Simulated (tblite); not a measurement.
**C4H7BCl3Ga: geometry relaxation (part 2 of 3)**

Continued. System: C4H7BCl3Ga. Method: GFN2-xTB geometry optimisation, gas phase (tblite 0.8.0). It belongs to a series of runs on one base structure; here: H on C replaced by CH2Cl.

Geometry of the input (Å):
```
C  0.2392  3.0849  0.6784
C  0.0557  1.9555  0.3066
Ga -0.1851  0.1141  -0.2692
C  1.4318  -0.8490  -0.8170
C  2.0491  -1.4961  0.4232
Cl 0.8945  -2.6286  1.1547
Cl -1.7682  -0.9943  0.7314
B  -2.9766  0.1539  -0.1075
Cl -1.9054  -0.0668  -1.6302
H  0.3806  4.1047  0.9974
H  1.2632  -1.5786  -1.6452
H  2.1742  -0.1309  -1.2017
H  2.2908  -0.6966  1.1876
H  3.0026  -1.9816  0.1044
H  -2.8722  1.2733  0.2731
H  -4.0818  -0.2549  -0.1973
```

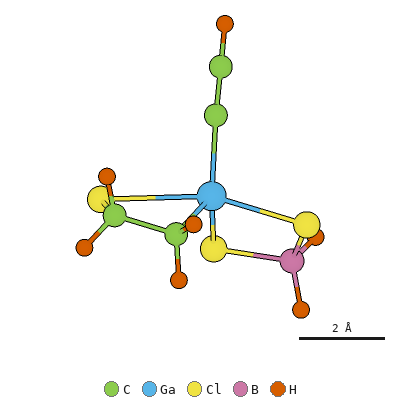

*The geometry at step 103 of the log (ball-and-stick view, seen at a tilt).*

### Trajectory as extended XYZ, continued
```
16
Properties=species:S:1:pos:R:3:forces:R:3 step=66 energy=-769.43636
C     0.3520    3.0354    1.1311    0.0030   0.0000  -0.0140
C     0.1545    1.9079    0.7501    0.0330   0.0280  -0.0620
Ga   -0.1334    0.1414   -0.0528   -0.0350  -0.0590   0.1140
C     1.3567   -0.9947   -0.9126    0.0320  -0.0720  -0.0110
C     2.2459   -1.3872    0.2602   -0.0560  -0.0040   0.1580
Cl    1.3068   -1.0896    1.7625    0.0120   0.0300  -0.0600
Cl   -2.0330   -0.7672    0.9085    0.1050   0.0410   0.0210
B    -3.1072    0.0328   -0.4123    0.0620  -0.0060   0.0460
Cl   -1.7984    0.5091   -1.6722   -0.0650  -0.0040   0.0250
H     0.5244    4.0163    1.4780   -0.0130   0.0070   0.0410
H     0.9495   -1.9055   -1.3686   -0.0300   0.0860  -0.0890
H     1.9507   -0.4823   -1.6746   -0.0490  -0.0620  -0.0470
H     3.1556   -0.7927    0.3315   -0.0600   0.0720   0.0110
H     2.5060   -2.4435    0.2727    0.0380  -0.0570  -0.0220
H    -3.5967    1.0119    0.0311   -0.0170  -0.0480  -0.0240
H    -3.8411   -0.7832   -0.8438    0.0410   0.0480  -0.0870
16
Properties=species:S:1:pos:R:3:forces:R:3 step=70 energy=-769.45021
C     0.3637    3.0572    1.1568    0.0120   0.1000   0.0490
C     0.1815    1.9492    0.7188    0.0130  -0.0760  -0.0780
Ga   -0.1148    0.1820   -0.0798    0.0970   0.0140   0.0160
C     1.3481   -1.0174   -0.9186   -0.0960   0.0930   0.1070
C     2.2293   -1.3862    0.2738    0.0340  -0.0260  -0.2590
Cl    1.2963   -1.0519    1.7505   -0.0650   0.0140   0.1090
Cl   -1.9704   -0.7460    0.8933   -0.0260   0.0040   0.0460
B    -3.0846    0.0165   -0.4169   -0.0200  -0.0770   0.0210
Cl   -1.8204    0.5744   -1.6658    0.0970   0.0410  -0.0340
H     0.5213    4.0212    1.5544   -0.0030   0.0150   0.0140
H     0.8604   -1.9077   -1.3250    0.0280  -0.1410  -0.0470
H     1.9614   -0.5966   -1.7173   -0.0400   0.0130  -0.0500
H     3.1284   -0.7707    0.3106   -0.0330  -0.0040   0.0730
H     2.5067   -2.4410    0.2919    0.0130   0.0260   0.0400
H    -3.6422    0.9492    0.0348   -0.0100   0.0550   0.0490
H    -3.7723   -0.8232   -0.8732    0.0000  -0.0500  -0.0570
16
Properties=species:S:1:pos:R:3:forces:R:3 step=75 energy=-769.46048
C     0.3732    3.0811    1.1861    0.0090   0.0030   0.0070
C     0.2066    1.9907    0.6983    0.0390   0.0060  -0.0220
Ga   -0.0898    0.2241   -0.0982   -0.0240   0.0010   0.0220
C     1.3153   -1.0338   -0.9238    0.0350  -0.0710   0.0030
C     2.2127   -1.3824    0.2583    0.0020   0.0210   0.1210
Cl    1.2933   -1.0135    1.7540    0.0040  -0.0220  -0.0640
Cl   -1.9287   -0.7360    0.8789   -0.0470  -0.0170   0.0330
B    -3.0662   -0.0100   -0.4231   -0.0160   0.0350  -0.0230
Cl   -1.8119    0.6211   -1.6673    0.0330   0.0030   0.0430
H     0.5245    4.0320    1.6165   -0.0100   0.0170   0.0050
H     0.8098   -1.9353   -1.2909   -0.0180  -0.0440   0.0220
H     1.9213   -0.6675   -1.7547   -0.0060   0.0580  -0.0260
H     3.1085   -0.7633    0.3025   -0.0200   0.0130  -0.0560
H     2.4961   -2.4344    0.3151   -0.0280   0.0310  -0.0420
H    -3.6538    0.9031    0.0433    0.0070  -0.0490  -0.0310
H    -3.7187   -0.8668   -0.9064    0.0410   0.0170   0.0070
16
Properties=species:S:1:pos:R:3:forces:R:3 step=80 energy=-769.46586
C     0.3819    3.0866    1.2016    0.0030  -0.0330  -0.0280
C     0.2485    2.0062    0.6807    0.0130   0.0300   0.0310
Ga   -0.0789    0.2328   -0.0963   -0.0250   0.0010   0.0200
C     1.3032   -1.0547   -0.9286   -0.0380   0.0420   0.0010
C     2.2045   -1.3772    0.2586   -0.0120   0.0070  -0.0400
Cl    1.2858   -0.9897    1.7446    0.0320  -0.0520   0.0170
Cl   -1.9329   -0.7177    0.8958    0.0260   0.0010  -0.0120
B    -3.0571   -0.0162   -0.4322    0.0070  -0.0060   0.0250
Cl   -1.7960    0.6586   -1.6425   -0.0230   0.0070   0.0040
H     0.5128    4.0348    1.6463   -0.0020  -0.0120  -0.0090
H     0.7902   -1.9621   -1.2725    0.0180   0.0010   0.0160
H     1.9000   -0.6939   -1.7716   -0.0260  -0.0210   0.0320
H     3.0941   -0.7501    0.2817    0.0210   0.0070  -0.0150
H     2.4907   -2.4269    0.3189    0.0120   0.0050   0.0210
H    -3.6817    0.8666    0.0363   -0.0270   0.0350  -0.0440
H    -3.6729   -0.8880   -0.9323    0.0200  -0.0130  -0.0190
16
Properties=species:S:1:pos:R:3:forces:R:3 step=84 energy=-769.46796
C     0.3847    3.0836    1.1995    0.0020  -0.0010  -0.0030
C     0.2599    2.0019    0.6799   -0.0020  -0.0010   0.0280
Ga   -0.0859    0.2279   -0.0840    0.0150   0.0030  -0.0070
C     1.2929   -1.0532   -0.9255    0.0090  -0.0320  -0.0100
C     2.2041   -1.3730    0.2543    0.0080  -0.0050   0.0200
Cl    1.2907   -0.9997    1.7487    0.0330  -0.0070   0.0010
Cl   -1.9357   -0.7122    0.9048   -0.0110   0.0160  -0.0020
B    -3.0542   -0.0157   -0.4308   -0.0260   0.0140  -0.0240
Cl   -1.7932    0.6676   -1.6345    0.0020   0.0100  -0.0020
H     0.5093    4.0319    1.6451    0.0080   0.0000  -0.0120
H     0.7953   -1.9696   -1.2695   -0.0220   0.0310   0.0170
H     1.8857   -0.6895   -1.7694   -0.0250   0.0070   0.0140
H     3.0944   -0.7441    0.2719   -0.0290  -0.0140   0.0040
H     2.4899   -2.4226    0.3184    0.0400   0.0090  -0.0200
H    -3.6917    0.8689    0.0213   -0.0030  -0.0270  -0.0170
H    -3.6539   -0.8933   -0.9417   -0.0010  -0.0040   0.0120
16
Properties=species:S:1:pos:R:3:forces:R:3 step=89 energy=-769.47113
C     0.4002    3.0968    1.2259    0.0000  -0.0070   0.0110
C     0.2777    2.0221    0.6915   -0.0020  -0.0250   0.0110
Ga   -0.0772    0.2511   -0.0809    0.0070   0.0210   0.0330
C     1.2656   -1.0744   -0.9146   -0.0110   0.0220   0.0370
C     2.2079   -1.3707    0.2462    0.0030   0.0000  -0.0160
Cl    1.3388   -0.9574    1.7550    0.0010  -0.0110   0.0010
Cl   -1.9315   -0.6886    0.9042   -0.0300   0.0400  -0.0160
B    -3.0522   -0.0267   -0.4579    0.0310  -0.0390   0.0110
Cl   -1.7920    0.7276   -1.6151    0.0060  -0.0090  -0.0260
H     0.5221    4.0367    1.6897    0.0110   0.0040  -0.0230
H     0.7384   -1.9893   -1.2082   -0.0360  -0.0210  -0.0190
H     1.8338   -0.7450   -1.7875    0.0020  -0.0100  -0.0150
H     3.0967   -0.7432    0.2176    0.0260   0.0340   0.0290
H     2.5021   -2.4172    0.3264   -0.0050   0.0010  -0.0220
H    -3.7453    0.8197   -0.0186   -0.0030  -0.0110   0.0150
H    -3.5928   -0.9327   -0.9850    0.0000   0.0120  -0.0090
16
Properties=species:S:1:pos:R:3:forces:R:3 step=94 energy=-769.47281
C     0.4029    3.0908    1.2270    0.0090   0.0400   0.0240
C     0.2867    2.0118    0.7013   -0.0040  -0.0210   0.0100
Ga   -0.0797    0.2478   -0.0667    0.0050  -0.0150  -0.0160
C     1.2566   -1.0758   -0.9093    0.0020   0.0020  -0.0150
C     2.2106   -1.3676    0.2435   -0.0030  -0.0060  -0.0230
Cl    1.3474   -0.9699    1.7585   -0.0320  -0.0080   0.0170
Cl   -1.9429   -0.6636    0.9138    0.0120  -0.0160   0.0300
B    -3.0489   -0.0284   -0.4619   -0.0010   0.0170  -0.0200
Cl   -1.7863    0.7413   -1.6118    0.0060  -0.0270   0.0060
H     0.5236    4.0352    1.6802    0.0150   0.0270  -0.0030
H     0.7284   -1.9925   -1.2034    0.0050   0.0170   0.0230
H     1.8177   -0.7455   -1.7875   -0.0090  -0.0070   0.0010
H     3.0943   -0.7309    0.2177   -0.0050   0.0080  -0.0050
H     2.5126   -2.4123    0.3144    0.0140  -0.0040  -0.0110
H    -3.7591    0.8092   -0.0326   -0.0070  -0.0010  -0.0060
H    -3.5715   -0.9407   -0.9947   -0.0070  -0.0070  -0.0120
16
Properties=species:S:1:pos:R:3:forces:R:3 step=98 energy=-769.47424
C     0.4096    3.0953    1.2350    0.0100  -0.0060  -0.0270
C     0.2949    2.0086    0.7230   -0.0130   0.0330   0.0190
Ga   -0.0815    0.2499   -0.0587    0.0300   0.0080   0.0290
C     1.2483   -1.0751   -0.9055    0.0100   0.0050   0.0030
C     2.2124   -1.3655    0.2383   -0.0080  -0.0010   0.0100
Cl    1.3495   -0.9926    1.7602   -0.0360   0.0040   0.0080
Cl   -1.9454   -0.6503    0.9243   -0.0410  -0.0130  -0.0220
B    -3.0488   -0.0292   -0.4720    0.0280  -0.0370   0.0240
Cl   -1.7789    0.7376   -1.6120   -0.0120   0.0010   0.0130
H     0.5335    4.0489    1.6693    0.0100  -0.0090   0.0050
H     0.7139   -1.9916   -1.1870   -0.0010  -0.0010   0.0080
H     1.8010   -0.7521   -1.7906    0.0060   0.0000  -0.0230
H     3.0885   -0.7183    0.2170   -0.0100   0.0170  -0.0180
H     2.5280   -2.4064    0.2994    0.0130  -0.0190  -0.0170
H    -3.7726    0.7978   -0.0469    0.0070   0.0320  -0.0180
H    -3.5600   -0.9479   -1.0054    0.0070  -0.0140   0.0040
16
Properties=species:S:1:pos:R:3:forces:R:3 step=103 energy=-769.47633
C     0.4216    3.1076    1.2359    0.0110   0.0260  -0.0060
C     0.2942    2.0150    0.7411   -0.0030  -0.0260   0.0030
Ga   -0.0781    0.2544   -0.0382   -0.0110  -0.0120   0.0070
C     1.2387   -1.0722   -0.9014   -0.0020   0.0010  -0.0070
C     2.2096   -1.3627    0.2352    0.0020  -0.0060  -0.0220
Cl    1.3351   -1.0356    1.7611   -0.0070   0.0070  -0.0150
Cl   -1.9560   -0.6459    0.9328    0.0040  -0.0170  -0.0010
B    -3.0424   -0.0398   -0.4757   -0.0090   0.0210  -0.0070
Cl   -1.7666    0.7294   -1.6058    0.0160   0.0130  -0.0080
H     0.5523    4.0651    1.6589    0.0090   0.0030   0.0100
H     0.6926   -1.9874   -1.1652   -0.0010   0.0030  -0.0100
H     1.7843   -0.7630   -1.7970   -0.0100  -0.0070   0.0130
H     3.0679   -0.6923    0.2199    0.0080   0.0180   0.0140
H     2.5526   -2.3969    0.2706    0.0010   0.0000   0.0180
H    -3.7704    0.7948   -0.0688   -0.0030  -0.0180  -0.0120
H    -3.5428   -0.9617   -1.0148   -0.0040  -0.0060   0.0240
16
Properties=species:S:1:pos:R:3:forces:R:3 step=108 energy=-769.47674
C     0.4261    3.1109    1.2347    0.0050  -0.0040   0.0000
C     0.2945    2.0142    0.7493    0.0010  -0.0010   0.0030
Ga   -0.0789    0.2536   -0.0323   -0.0030   0.0000  -0.0010
C     1.2354   -1.0728   -0.9011   -0.0020  -0.0040  -0.0010
C     2.2103   -1.3616    0.2322   -0.0010   0.0090   0.0130
Cl    1.3331   -1.0402    1.7585    0.0010   0.0020  -0.0010
Cl   -1.9582   -0.6455    0.9336    0.0020  -0.0010   0.0030
B    -3.0409   -0.0395   -0.4788   -0.0050  -0.0130  -0.0070
Cl   -1.7626    0.7328   -1.6049   -0.0010   0.0020   0.0030
H     0.5582    4.0681    1.6588    0.0090  -0.0070  -0.0040
H     0.6886   -1.9886   -1.1613   -0.0040   0.0000  -0.0060
H     1.7765   -0.7662   -1.7994    0.0050   0.0040  -0.0040
H     3.0654   -0.6858    0.2210   -0.0080  -0.0020  -0.0030
H     2.5576   -2.3946    0.2687    0.0010   0.0100   0.0040
H    -3.7756    0.7904   -0.0770    0.0010   0.0030   0.0030
H    -3.5369   -0.9664   -1.0133    0.0000   0.0010  -0.0020
16
Properties=species:S:1:pos:R:3:forces:R:3 step=113 energy=-769.47689
C     0.4294    3.1085    1.2314    0.0040  -0.0130   0.0020
C     0.2951    2.0088    0.7536   -0.0010   0.0050  -0.0020
Ga   -0.0814    0.2499   -0.0295    0.0000   0.0010  -0.0040
C     1.2356   -1.0715   -0.9018    0.0030   0.0080   0.0010
C     2.2089   -1.3593    0.2337   -0.0040  -0.0050  -0.0090
Cl    1.3291   -1.0434    1.7589    0.0000   0.0040   0.0030
Cl   -1.9612   -0.6479    0.9352   -0.0060  -0.0030  -0.0070
B    -3.0427   -0.0407   -0.4795    0.0050   0.0120   0.0140
Cl   -1.7617    0.7295   -1.6039   -0.0070  -0.0040  -0.0030
H     0.5639    4.0662    1.6528    0.0100   0.0030  -0.0010
H     0.6908   -1.9867   -1.1686    0.0090  -0.0040   0.0060
H     1.7789   -0.7593   -1.7973   -0.0010   0.0010   0.0030
H     3.0624   -0.6819    0.2233   -0.0060   0.0100   0.0030
H     2.5601   -2.3906    0.2699   -0.0010  -0.0040   0.0010
H    -3.7730    0.7935   -0.0775   -0.0040  -0.0090   0.0000
H    -3.5418   -0.9663   -1.0122    0.0000  -0.0030  -0.0080
16
Properties=species:S:1:pos:R:3:forces:R:3 step=117 energy=-769.47709
C     0.4370    3.1048    1.2326    0.0050  -0.0060  -0.0020
C     0.2942    2.0049    0.7577    0.0020   0.0150  -0.0010
Ga   -0.0845    0.2481   -0.0274   -0.0030  -0.0010  -0.0040
C     1.2326   -1.0705   -0.9020    0.0000  -0.0120   0.0010
C     2.2060   -1.3563    0.2337    0.0130   0.0150   0.0060
Cl    1.3277   -1.0405    1.7607   -0.0040  -0.0070  -0.0080
Cl   -1.9639   -0.6507    0.9349   -0.0060   0.0000  -0.0010
B    -3.0426   -0.0423   -0.4803   -0.0040  -0.0140  -0.0090
Cl   -1.7617    0.7302   -1.6027   -0.0060   0.0040  -0.0030
H     0.5782    4.0638    1.6494    0.0070  -0.0050   0.0010
H     0.6915   -1.9883   -1.1685    0.0060   0.0070  -0.0010
H     1.7748   -0.7552   -1.7976   -0.0050  -0.0090   0.0190
H     3.0552   -0.6738    0.2229    0.0120   0.0050   0.0020
H     2.5627   -2.3859    0.2723   -0.0100   0.0040  -0.0070
H    -3.7766    0.7890   -0.0807   -0.0060   0.0020   0.0090
H    -3.5380   -0.9685   -1.0165   -0.0020   0.0030  -0.0010
16
Properties=species:S:1:pos:R:3:forces:R:3 step=122 energy=-769.47754
C     0.4594    3.1011    1.2400    0.0050   0.0080  -0.0130
C     0.2922    2.0056    0.7634    0.0060  -0.0090  -0.0150
Ga   -0.0915    0.2518   -0.0287    0.0010  -0.0020   0.0030
C     1.2254   -1.0718   -0.8992   -0.0010   0.0180   0.0070
C     2.2035   -1.3443    0.2352   -0.0090  -0.0030   0.0000
Cl    1.3258   -1.0308    1.7612   -0.0140   0.0010   0.0180
Cl   -1.9687   -0.6587    0.9285   -0.0010   0.0010  -0.0030
B    -3.0474   -0.0524   -0.4879    0.0040   0.0140   0.0100
Cl   -1.7689    0.7397   -1.6005   -0.0070  -0.0010  -0.0030
H     0.6183    4.0591    1.6524    0.0040  -0.0050   0.0130
H     0.6853   -1.9916   -1.1587    0.0020  -0.0060   0.0100
H     1.7672   -0.7643   -1.7966   -0.0030   0.0100  -0.0160
H     3.0464   -0.6540    0.2184    0.0140  -0.0110   0.0060
H     2.5646   -2.3719    0.2768    0.0180   0.0010  -0.0070
H    -3.7886    0.7718   -0.0847   -0.0040  -0.0180  -0.0040
H    -3.5306   -0.9802   -1.0311   -0.0130   0.0000  -0.0060
16
Properties=species:S:1:pos:R:3:forces:R:3 step=127 energy=-769.47831
C     0.4986    3.0918    1.2383    0.0000  -0.0050  -0.0040
C     0.3005    2.0021    0.7598    0.0090   0.0130  -0.0050
Ga   -0.1041    0.2525   -0.0293    0.0000  -0.0010  -0.0160
C     1.2180   -1.0676   -0.8961    0.0070  -0.0150  -0.0070
C     2.1973   -1.3246    0.2404    0.0130  -0.0070   0.0050
Cl    1.3068   -1.0290    1.7633    0.0180  -0.0060   0.0000
Cl   -1.9788   -0.6653    0.9209    0.0060  -0.0100   0.0120
B    -3.0570   -0.0643   -0.4951   -0.0140  -0.0180  -0.0150
Cl   -1.7853    0.7558   -1.5938    0.0030   0.0070   0.0010
H     0.6808    4.0430    1.6569    0.0020  -0.0040   0.0020
H     0.6873   -1.9962   -1.1444   -0.0150   0.0060   0.0040
H     1.7578   -0.7682   -1.7977   -0.0060   0.0200  -0.0040
H     3.0310   -0.6233    0.2252    0.0010   0.0250   0.0220
H     2.5802   -2.3442    0.2802   -0.0080  -0.0180   0.0020
H    -3.8167    0.7391   -0.0879   -0.0100   0.0220   0.0000
H    -3.5239   -0.9928   -1.0522   -0.0050  -0.0080   0.0030
16
Properties=species:S:1:pos:R:3:forces:R:3 step=131 energy=-769.47894
C     0.5316    3.0788    1.2266    0.0040   0.0090   0.0160
C     0.3033    1.9919    0.7562   -0.0020  -0.0210  -0.0180
Ga   -0.1191    0.2453   -0.0318    0.0110  -0.0020  -0.0050
C     1.2216   -1.0592   -0.8952   -0.0030   0.0120   0.0180
C     2.1961   -1.3093    0.2477    0.0020  -0.0050   0.0010
Cl    1.2874   -1.0463    1.7650   -0.0040   0.0010   0.0070
Cl   -1.9930   -0.6805    0.9169    0.0040   0.0010  -0.0130
B    -3.0733   -0.0730   -0.4969   -0.0110   0.0100  -0.0030
Cl   -1.8015    0.7545   -1.5919    0.0020  -0.0050   0.0090
H     0.7378    4.0252    1.6442    0.0010   0.0110   0.0010
H     0.7007   -1.9916   -1.1481    0.0010  -0.0070  -0.0120
H     1.7626   -0.7471   -1.7920   -0.0060  -0.0010   0.0020
H     3.0151   -0.5903    0.2514   -0.0010   0.0030  -0.0030
H     2.5956   -2.3230    0.2812    0.0040  -0.0020  -0.0040
H    -3.8309    0.7313   -0.0853   -0.0040   0.0010  -0.0040
H    -3.5416   -0.9976   -1.0593    0.0010  -0.0070   0.0090
16
Properties=species:S:1:pos:R:3:forces:R:3 step=136 energy=-769.47908
C     0.5332    3.0766    1.2257   -0.0010  -0.0010   0.0030
C     0.3093    1.9902    0.7515   -0.0020   0.0070   0.0010
Ga   -0.1183    0.2438   -0.0330   -0.0010  -0.0010   0.0020
C     1.2230   -1.0583   -0.8946   -0.0020  -0.0050  -0.0060
C     2.1960   -1.3094    0.2491   -0.0020  -0.0020   0.0020
Cl    1.2844   -1.0504    1.7658   -0.0010  -0.0020   0.0010
Cl   -1.9936   -0.6802    0.9154    0.0020   0.0030   0.0020
B    -3.0763   -0.0716   -0.4959   -0.0030  -0.0040  -0.0040
Cl   -1.8029    0.7533   -1.5899   -0.0020   0.0020  -0.0060
H     0.7363    4.0244    1.6424    0.0020   0.0000   0.0000
H     0.7052   -1.9913   -1.1529    0.0010  -0.0020  -0.0010
H     1.7647   -0.7428   -1.7898    0.0000   0.0020   0.0030
H     3.0131   -0.5884    0.2555    0.0030   0.0010  -0.0020
H     2.5974   -2.3225    0.2802    0.0040   0.0000   0.0020
H    -3.8339    0.7330   -0.0850    0.0000   0.0020   0.0000
H    -3.5452   -0.9975   -1.0561    0.0010   0.0000   0.0040
```

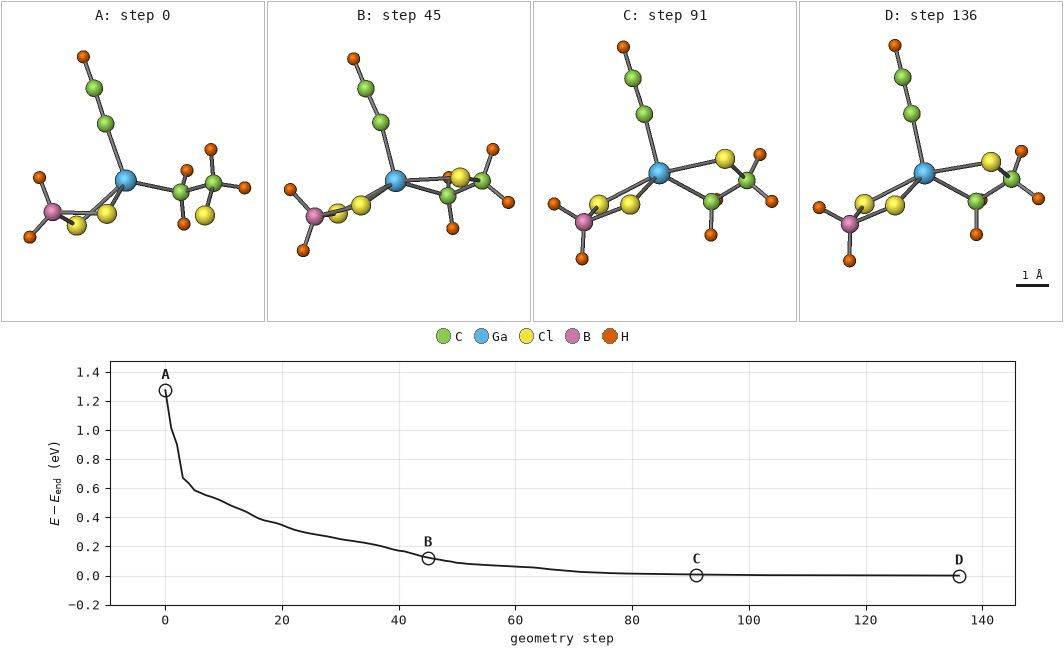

*Frames of the relaxation (ball-and-stick view, seen at a tilt) above the curves, on which the letters mark them (steps are counted from 0).*

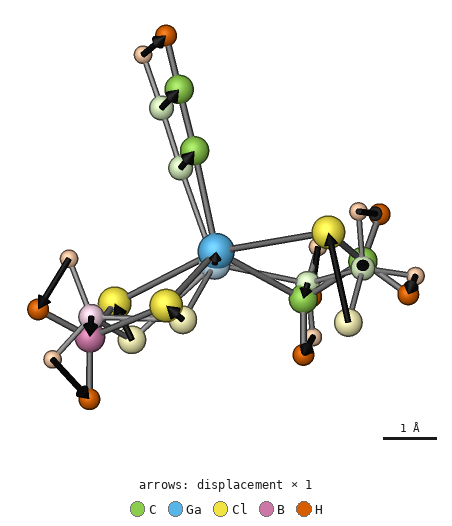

*Start (faint) and end (solid) with the displacements as black arrows, at true length (ball-and-stick view, seen at a tilt). The two geometries are laid on each other by the best rigid fit.*

The energy falls by 1.274 eV in 136 geometry steps. Largest force component: 2.7 eV/Å at the start, 0.007 eV/Å at the end. The atom that moves furthest after the best rigid fit is Cl6 (1.76 Å). Largest moves by element: Cl 1.76 Å, H 1.23 Å, C 0.59 Å, B 0.44 Å, Ga 0.28 Å. Among the contacts that change: Ga3–Cl6 3.273 → 2.623 Å, Ga3–Cl9 2.201 → 2.350 Å, Ga3–Cl7 2.176 → 2.296 Å, Ga3–C4 1.960 → 2.058 Å. Among the angles that change: Cl7–B8–Cl9 85.6° → 100.9°, C2–Ga3–C4 116.5° → 126.1°, Ga3–C4–H12 109.5° → 118.9°. (Atoms are counted from 1 in the order of the input.)

The GFN2-xTB geometry optimisation behind this (16 atoms in its input) took 2.8 s of wall time on one thread of Arm Neoverse N1, with a peak memory of 0.18 GiB. The host was shared with other jobs.
